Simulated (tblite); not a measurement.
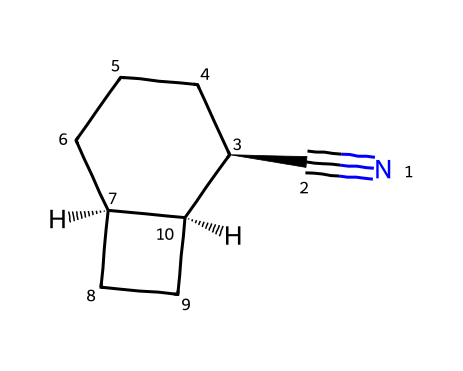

Skeletal drawing with numbered atoms; wedges and dashes mark any stereocentres. The configuration is that of a computed structure (GFN2-xTB).

Assign CIP descriptors.

Answer. C3: R; C7: R; C10: S.

Cost: the GFN2-xTB harmonic vibrations run behind this (23 atoms in its input) took 1.7 s (wall time) on one thread of Intel Xeon Platinum 8259CL, with a peak memory of 0.18 GiB. The host was shared with other jobs.
